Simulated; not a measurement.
# GdCl₃: geometry relaxation (part 1 of 3)

- system: GdCl₃ (P1, 16 atoms in the cell)
- method: DFT PBEsol+U, scalar-relativistic, plane waves, PAW, Ueff = 6 eV on Gd f, spin-polarised

The structure was built on a prototype by a generator; it need not be a known phase. It belongs to a series of runs on one base structure; here: the perfect supercell shaken and relaxed. Figures and captions count atoms from 1; the log counts them from 0 in places.

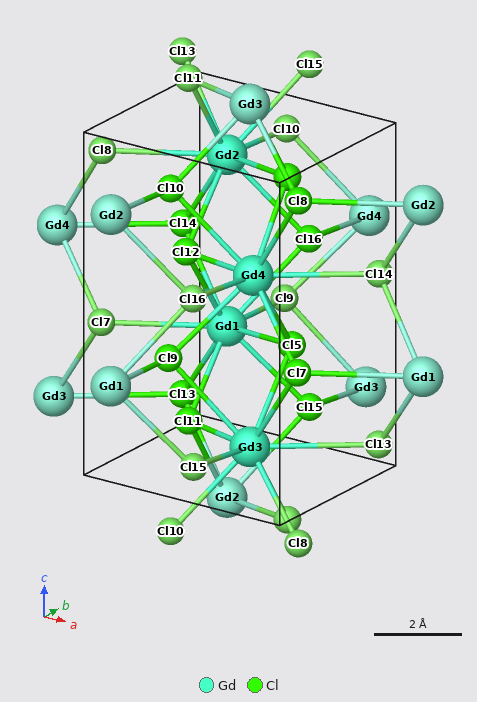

**Figure 1.** The input geometry (ball-and-stick view of the cell of the calculation, seen slightly off an axis; neighbours outside the cell are drawn fainter; atoms are numbered from 1 in the order of the input). An atom can appear more than once, as a periodic image.

**The input**
```yaml
crystal:
  lattice:
    - [3.6620869585, -6.3429206796, 0.0]
    - [-7.3241739219, 2.9e-09, 0.0]
    - [0.0, 0.0, -8.1260247963]
  atoms:
    - { symbol: Gd, position: [0.339768056, 0.6594016709, 0.3687636908], spin: 7.68 }
    - { symbol: Gd, position: [0.3363034645, 0.6672459734, 0.8675258029], spin: 7.68 }
    - { symbol: Gd, position: [0.6572814494, 0.3213767227, 0.1230131071], spin: 7.68 }
    - { symbol: Gd, position: [0.6672321942, 0.3335824529, 0.6220822387], spin: 7.68 }
    - { symbol: Cl, position: [0.6967725695, 0.6168884029, 0.3739552085] }
    - { symbol: Cl, position: [0.6876787752, 0.5931282349, 0.8672758505] }
    - { symbol: Cl, position: [0.9109725406, 0.3022320474, 0.3797979326] }
    - { symbol: Cl, position: [0.9154721067, 0.3028572531, 0.8820765923] }
    - { symbol: Cl, position: [0.3816781824, 0.0851837061, 0.382452193] }
    - { symbol: Cl, position: [0.3903060739, 0.089735698, 0.8777745204] }
    - { symbol: Cl, position: [0.2995186336, 0.3966866577, 0.1330477613] }
    - { symbol: Cl, position: [0.2949459308, 0.3831143889, 0.627942814] }
    - { symbol: Cl, position: [0.0901277612, 0.6991719214, 0.1275316678] }
    - { symbol: Cl, position: [0.0959349539, 0.6950443046, 0.6270555962] }
    - { symbol: Cl, position: [0.6080641658, 0.9185676526, 0.1274569745] }
    - { symbol: Cl, position: [0.6071698833, 0.9150143043, 0.6188214517] }
basis:
  ecutwfc: 420
  xc_grid: 2
kpoints:
  mp_grid: { grid: [2, 2, 2], shift: [0.0, 0.0, 0.0] }
hamiltonian:
  xc: pbesol
  hubbard: { sites: [{ species: Gd, l: f, u_eff: 6.0 }] }
scf:
  occupations: { method: gaussian, width: 0.02 }
  lower_state_search: "off"
output:
  forces: true
  stress: false
  eigenvalues: true
  populations: true
  hubbard: { sites: [{ species: Gd, l: f }] }
magnetization:
  spin_polarized: true
relax:
  adjacent_minimum: "off"
  f_tol: 0.03
  max_steps: 25
```

Run on 8 threads of Arm Neoverse V2, 24 GiB of memory available, shared host.

Run as:
```bash
dft run input.yaml --threads 8 --pin off --max-ram 14336MiB --backend cpu --events-out ev --progress --plain --runs-dir out
```

**Log**
```
Gd: projections on atomic orbitals take those of the free atom [Kr 4d10] 4f7 5s2 5p6 5d1 6s2, of charge +0.00 (hamiltonian.pseudopotentials.projection_atoms); the dataset's partial waves leave at most 2.5e-4 of an orbital's norm unspanned inside its sphere
Cl: projections on atomic orbitals take those of the free atom [Ne] 3s2 3p5, of charge +0.00 (hamiltonian.pseudopotentials.projection_atoms); the dataset's partial waves leave at most 2.1e-7 of an orbital's norm unspanned inside its sphere
Engine: dft, aarch64-unknown-linux-gnu
Pseudopotentials: kind: paw
Pseudopotential: Gd, paw, valence charge 18, recommended cutoff 420 eV (normal), Gd.paw
Pseudopotential: Cl, paw, valence charge 7, recommended cutoff 420 eV (normal), Cl.paw
Functional definition: PBEsol
  exchange = pbesol_x
  correlation = pbesol_c
Crystal: 16 atoms, lattice volume = 377.508 Å³
Basis set: ecut = 420 eV, 7347 PW (Γ), exchange–correlation on 100×100×120 points (8 copies of the dense FFT grid, shifted against one another)
Bands: 113, of which v1, the nominal top of the filled ones, is band 78 counted from 1 (77 counted from 0)
Symmetry: 1 space group operations
Space group: P1 (ITA 1), of the structure as read, at distance tolerance 7.2e-5 Å
Magnetic group: BNS 1.1 (UNI 1), of the structure as read, at distance tolerance 7.2e-5 Å
k-points: 8
Non-local potential: Gd, projectors of the file, l = 0: 3, l = 1: 2, l = 2: 2, l = 3: 3
Non-local potential: Cl, projectors of the file, l = 0: 2, l = 1: 2, l = 2: 2
PAW form: soft (Blöchl's): semilocal exchange-correlation on the pseudo side does not see the compensation charge
PAW frozen core: Gd, regenerated for the run's functional, and the local potential with it (the file was generated under x = pbe(κ = 0.804, μ = 0.2195149727645171), c = pbe(β = 0.06672455060314922))
PAW frozen core: Cl, regenerated for the run's functional, and the local potential with it (the file was generated under x = pbe(κ = 0.804, μ = 0.2195149727645171), c = pbe(β = 0.06672455060314922))
PAW one-centre angular grid: Gd, 590 points (default); XC on 64 Gauss nodes
PAW one-centre angular grid: Cl, 110 points (default); XC on 64 Gauss nodes
Initial density: superposition of atomic densities (chi_scale 0.1, normalization cell, long waves kept (reshape's long-wave potential 0.09 eV rms))
Starting moments: Σ|m| = 30.72 μB on 4 of 16 sites
Initial wavefunctions: pseudopotential atomic-orbital guess
Functional: x = pbesol(κ = 0.804, μ = 0.12345679012345678), c = pbesol(β = 0.046)
SCF iter   1: F=—  HF=-49692.378776 eV  |F-HF|=—  |Δ(HF+E_count)|=         —  Δρ=4.02e-1 (↑1.64e-1 ↓4.02e-1)  dr2=1.62e3  dr2_m=6.54e1  M=8.984 μB ∫|m|=8.990 μB  β_m=0.30  ethr=3.10e-3  ⟨swp⟩=6.0  Hψ=6635  notcnv=0  defer=10
preconditioner: auto → Kerker (q_TF=auto, 2.355 Å⁻¹)  [metal: Δε(μ)=0.005 eV  Ē_g=9.929 eV  σ=0.020 eV  W_gap=0.14  n_scr=84 (ndim 8)  ℏωp=22.3 eV  f_vac=0.076  D(μ)=44.18/eV (n_scr^D=610)]
spin=Collinear: Kerker preconditioning applied to the charge; magnetization (m = ρ↑ − ρ↓) channel mixes plain (no charge-response kernel on spin).
SCF iter   2: F=—  HF=-49841.551320 eV  |F-HF|=—  |Δ(HF+E_count)|=    1.49e2  Δρ=4.46e-1 (↑4.46e-1 ↓2.56e-1)  dr2=1.63e3  dr2_m=5.07e1  M=15.758 μB ∫|m|=15.758 μB  β_m=0.30  ethr=3.10e-3  ⟨swp⟩=12.9  Hψ=8576  notcnv=0  defer=325
SCF iter   3: F=—  HF=-49669.000461 eV  |F-HF|=—  |Δ(HF+E_count)|=    1.73e2  Δρ=2.30e-1 (↑1.59e-1 ↓2.30e-1)  dr2=2.38e1  dr2_m=1.28e2  M=28.000 μB ∫|m|=28.993 μB  β_m=1.00  ethr=3.10e-3  ⟨swp⟩=6.9  Hψ=5714  notcnv=0  defer=258
SCF iter   4: F=—  HF=-49639.472640 eV  |F-HF|=—  |Δ(HF+E_count)|=    2.95e1  Δρ=4.54e-2 (↑1.45e-2 ↓4.54e-2)  dr2=9.67e0  dr2_m=1.25e0  M=28.000 μB ∫|m|=29.029 μB  β_m=1.00  ethr=3.10e-3  ⟨swp⟩=6.6  Hψ=5504  notcnv=0  defer=252
SCF iter   5: F=—  HF=-49656.507314 eV  |F-HF|=—  |Δ(HF+E_count)|=    1.70e1  Δρ=1.12e-2 (↑7.46e-3 ↓1.12e-2)  dr2=1.68e0  dr2_m=7.81e-2  M=28.000 μB ∫|m|=28.768 μB  β_m=0.30  ethr=3.10e-3  ⟨swp⟩=5.2  Hψ=5033  notcnv=0  defer=258
Mixer restart at iter 5: flushing history
spin-set hold released at iteration 5 (site moments contracting): the magnetisation degrees of freedom join the quasi-Newton model from the next iteration; the mixer history was flushed
SCF iter   6: F=—  HF=-49667.697952 eV  |F-HF|=—  |Δ(HF+E_count)|=    1.12e1  Δρ=7.88e-3 (↑5.76e-3 ↓7.88e-3)  dr2=1.25e0  dr2_m=1.73e-2  M=28.000 μB ∫|m|=28.751 μB  β_m=0.64  ethr=1.08e-3  ⟨swp⟩=3.5  Hψ=3632  notcnv=0  defer=258
SCF iter   7: F=—  HF=-49677.474596 eV  |F-HF|=—  |Δ(HF+E_count)|=    9.78e0  Δρ=3.16e-3 (↑3.16e-3 ↓2.37e-3)  dr2=3.61e-1  dr2_m=6.51e-3  M=28.000 μB ∫|m|=28.661 μB  β_m=0.60  ethr=8.02e-4  ⟨swp⟩=4.6  Hψ=4178  notcnv=0  defer=258
SCF iter   8: F=—  HF=-49677.424401 eV  |F-HF|=—  |Δ(HF+E_count)|=   5.02e-2  Δρ=2.00e-3 (↑2.00e-3 ↓1.67e-3)  dr2=2.44e-1  dr2_m=2.15e-3  M=28.000 μB ∫|m|=28.649 μB  β_m=0.80  ethr=2.31e-4  ⟨swp⟩=5.1  Hψ=3059  notcnv=0  defer=256
SCF iter   9: F=—  HF=-49677.403493 eV  |F-HF|=—  |Δ(HF+E_count)|=   2.09e-2  Δρ=1.07e-3 (↑1.07e-3 ↓1.03e-3)  dr2=1.15e-1  dr2_m=1.49e-4  M=28.000 μB ∫|m|=28.642 μB  β_m=0.90  ethr=1.56e-4  ⟨swp⟩=3.3  Hψ=2441  notcnv=0  defer=256
SCF iter  10: F=—  HF=-49677.400685 eV  |F-HF|=—  |Δ(HF+E_count)|=   2.81e-3  Δρ=4.87e-4 (↑4.87e-4 ↓4.34e-4)  dr2=1.65e-2  dr2_m=2.58e-5  M=28.000 μB ∫|m|=28.634 μB  β_m=0.95  ethr=7.36e-5  ⟨swp⟩=3.1  Hψ=2638  notcnv=0  defer=256
SCF iter  11: F=—  HF=-49677.407974 eV  |F-HF|=—  |Δ(HF+E_count)|=   7.29e-3  Δρ=3.10e-4 (↑3.10e-4 ↓2.02e-4)  dr2=1.40e-3  dr2_m=2.28e-5  M=28.000 μB ∫|m|=28.632 μB  β_m=0.93  ethr=1.06e-5  ⟨swp⟩=3.1  Hψ=2997  notcnv=0  defer=256
SCF iter  12: F=—  HF=-49677.409605 eV  |F-HF|=—  |Δ(HF+E_count)|=   1.63e-3  Δρ=1.31e-4 (↑1.31e-4 ↓1.02e-4)  dr2=3.71e-4  dr2_m=7.54e-6  M=28.000 μB ∫|m|=28.632 μB  β_m=0.88  ethr=8.96e-7  ⟨swp⟩=2.5  Hψ=3144  notcnv=0  defer=256
SCF iter  13: F=—  HF=-49677.410147 eV  |F-HF|=—  |Δ(HF+E_count)|=   5.41e-4  Δρ=6.32e-5 (↑6.32e-5 ↓5.66e-5)  dr2=1.07e-4  dr2_m=7.53e-7  M=28.000 μB ∫|m|=28.632 μB  β_m=0.94  ethr=2.38e-7  ⟨swp⟩=2.0  Hψ=2897  notcnv=0  defer=256
SCF iter  14: F=—  HF=-49677.410375 eV  |F-HF|=—  |Δ(HF+E_count)|=   2.29e-4  Δρ=1.89e-5 (↑1.89e-5 ↓1.80e-5)  dr2=1.22e-5  dr2_m=2.78e-8  M=28.000 μB ∫|m|=28.632 μB  β_m=0.97  ethr=6.86e-8  ⟨swp⟩=2.0  Hψ=2730  notcnv=0  defer=256
SCF iter  15: F=-49677.410408 eV  HF=-49677.410407 eV  |F-HF|=8.50e-7  |Δ(HF+E_count)|=   3.17e-5  Δρ=4.20e-6 (↑4.20e-6 ↓4.02e-6)  dr2=9.04e-7  dr2_m=2.16e-9  M=28.000 μB ∫|m|=28.632 μB  ethr=7.84e-9  ⟨swp⟩=14.4  Hψ=10263  notcnv=0
SCF 1 converged in 15 iterations: F = -49677.410408 eV  dr2 = 9.04e-7
  greatest PAW one-centre occupation: 0.998 electrons in one spin orbital (limit 2), on the Gd atom at site 0 (counted from 0), in its partial waves of l = 0
relax step   1: F+E_penalty+E_count = -49677.41040782 eV  Δ(F+E_penalty+E_count) = +0.000e0 eV  max|allowed force component| = 6.217e-1 eV/Å  Δτ_max = 0.0000 Å  (15 SCF iters, dr2 threshold 2.25e-5 eV, accepted)
Initial density: handed on by an earlier stage of this run
Starting moments: Σ|m| = 30.72 μB on 4 of 16 sites; this step starts from the density that it was given
Initial wavefunctions: those handed on with the density
iter 1 solved again at ethr=1.87e-4 eV; its pass at ethr=3.10e-3 eV (dr2=2.92e-1 eV) is discarded
SCF iter   1: F=—  HF=-49676.201670 eV  |F-HF|=—  |Δ(HF+E_count)|=         —  Δρ=3.76e-2 (↑3.22e-2 ↓3.76e-2)  dr2=2.93e-1  dr2_m=4.15e0  M=28.000 μB ∫|m|=28.647 μB  β_m=0.30  ethr=1.87e-4  ⟨swp⟩=2.0  Hψ=7094  notcnv=0  defer=251
preconditioner: auto → Resta (q_TF=auto, 2.355 Å⁻¹)  ε∞=4.2  [insulator: Δε(μ)=3.851 eV  Ē_g=12.952 eV  σ=0.020 eV  W_gap=1.00  n_scr=84 (ndim 8)  ℏωp=23.3 eV  f_vac=0.090  D(μ)=0.00/eV (n_scr^D=0)  ε∞_Penn≈4.2]
spin=Collinear: Resta preconditioning applied to the charge; magnetization (m = ρ↑ − ρ↓) channel mixes plain (no charge-response kernel on spin).
SCF iter   2: F=—  HF=-49676.818676 eV  |F-HF|=—  |Δ(HF+E_count)|=   6.17e-1  Δρ=2.71e-2 (↑2.32e-2 ↓2.71e-2)  dr2=1.27e-1  dr2_m=2.16e0  M=28.000 μB ∫|m|=28.645 μB  β_m=0.65  ethr=1.87e-4  ⟨swp⟩=2.6  Hψ=3153  notcnv=0  defer=251
SCF iter   3: F=—  HF=-49677.537655 eV  |F-HF|=—  |Δ(HF+E_count)|=   7.19e-1  Δρ=5.33e-4 (↑5.01e-4 ↓5.33e-4)  dr2=1.06e-3  dr2_m=6.34e-4  M=28.000 μB ∫|m|=28.644 μB  β_m=0.74  ethr=8.12e-5  ⟨swp⟩=3.7  Hψ=3617  notcnv=0  defer=255
SCF iter   4: F=—  HF=-49677.537515 eV  |F-HF|=—  |Δ(HF+E_count)|=   1.39e-4  Δρ=2.00e-4 (↑2.00e-4 ↓1.60e-4)  dr2=3.28e-4  dr2_m=3.38e-5  M=28.000 μB ∫|m|=28.644 μB  β_m=0.70  ethr=6.80e-7  ⟨swp⟩=2.5  Hψ=3401  notcnv=0  defer=255
SCF iter   5: F=—  HF=-49677.537343 eV  |F-HF|=—  |Δ(HF+E_count)|=   1.72e-4  Δρ=6.39e-5 (↑6.39e-5 ↓6.35e-5)  dr2=4.98e-5  dr2_m=5.37e-6  M=28.000 μB ∫|m|=28.644 μB  β_m=0.71  ethr=2.10e-7  ⟨swp⟩=2.0  Hψ=3198  notcnv=0  defer=255
SCF iter   6: F=-49677.537362 eV  HF=-49677.537353 eV  |F-HF|=9.01e-6  |Δ(HF+E_count)|=   9.96e-6  Δρ=2.16e-5 (↑2.16e-5 ↓2.15e-5)  dr2=1.19e-5  dr2_m=2.98e-7  M=28.000 μB ∫|m|=28.644 μB  ethr=1.55e-8  ⟨swp⟩=12.4  Hψ=9076  notcnv=0
SCF 2 converged in 6 iterations: F = -49677.537362 eV  dr2 = 1.19e-5
  greatest PAW one-centre occupation: 0.998 electrons in one spin orbital (limit 2), on the Gd atom at site 2 (counted from 0), in its partial waves of l = 0
relax step   2: F+E_penalty+E_count = -49677.53736167 eV  Δ(F+E_penalty+E_count) = -1.270e-1 eV  max|allowed force component| = 4.481e-1 eV/Å  Δτ_max = 0.1995 Å  (6 SCF iters, dr2 threshold 2.42e-5 eV, accepted)
SCF iter   1: F=—  HF=-49677.310859 eV  |F-HF|=—  |Δ(HF+E_count)|=         —  Δρ=1.86e-2 (↑1.59e-2 ↓1.86e-2)  dr2=7.24e-2  dr2_m=1.01e0  M=28.000 μB ∫|m|=28.644 μB  β_m=0.30  ethr=3.69e-4  ⟨swp⟩=4.9  Hψ=5335  notcnv=0  defer=255
preconditioner: auto → Resta (q_TF=auto, 2.355 Å⁻¹)  ε∞=4.2  [insulator: Δε(μ)=3.941 eV  Ē_g=12.972 eV  σ=0.020 eV  W_gap=1.00  n_scr=84 (ndim 8)  ℏωp=23.3 eV  f_vac=0.093  D(μ)=0.00/eV (n_scr^D=0)  ε∞_Penn≈4.2]
spin=Collinear: Resta preconditioning applied to the charge; magnetization (m = ρ↑ − ρ↓) channel mixes plain (no charge-response kernel on spin).
SCF iter   2: F=—  HF=-49677.457239 eV  |F-HF|=—  |Δ(HF+E_count)|=   1.46e-1  Δρ=1.34e-2 (↑1.14e-2 ↓1.34e-2)  dr2=3.04e-2  dr2_m=5.26e-1  M=28.000 μB ∫|m|=28.642 μB  β_m=0.65  ethr=4.64e-5  ⟨swp⟩=2.5  Hψ=3660  notcnv=0  defer=255
SCF iter   3: F=—  HF=-49677.629911 eV  |F-HF|=—  |Δ(HF+E_count)|=   1.73e-1  Δρ=2.76e-4 (↑2.64e-4 ↓2.76e-4)  dr2=2.12e-4  dr2_m=1.95e-4  M=28.000 μB ∫|m|=28.640 μB  β_m=0.75  ethr=1.95e-5  ⟨swp⟩=3.3  Hψ=3832  notcnv=0  defer=255
SCF iter   4: F=—  HF=-49677.629727 eV  |F-HF|=—  |Δ(HF+E_count)|=   1.84e-4  Δρ=8.63e-5 (↑8.63e-5 ↓6.82e-5)  dr2=5.91e-5  dr2_m=6.84e-6  M=28.000 μB ∫|m|=28.640 μB  β_m=0.72  ethr=1.36e-7  ⟨swp⟩=2.1  Hψ=3141  notcnv=0  defer=255
SCF iter   5: F=—  HF=-49677.629694 eV  |F-HF|=—  |Δ(HF+E_count)|=   3.33e-5  Δρ=3.13e-5 (↑3.13e-5 ↓2.68e-5)  dr2=1.07e-5  dr2_m=1.10e-6  M=28.000 μB ∫|m|=28.640 μB  β_m=0.69  ethr=8.04e-9  ⟨swp⟩=11.4  Hψ=9327  notcnv=0
SCF iter   6: F=-49677.629693 eV  HF=-49677.629692 eV  |F-HF|=7.58e-7  |Δ(HF+E_count)|=   1.21e-6  Δρ=1.22e-5 (↑1.22e-5 ↓1.15e-5)  dr2=2.98e-6  dr2_m=1.29e-7  M=28.000 μB ∫|m|=28.640 μB  ethr=6.86e-9  ⟨swp⟩=5.4  Hψ=6342  notcnv=0
SCF 3 converged in 6 iterations: F = -49677.629693 eV  dr2 = 2.98e-6
```

The PBEsol+U relaxation behind this (16 atoms in its input) took 30 s of wall time on 8 threads of Arm Neoverse V2. The machine was shared, and the program was a development build.
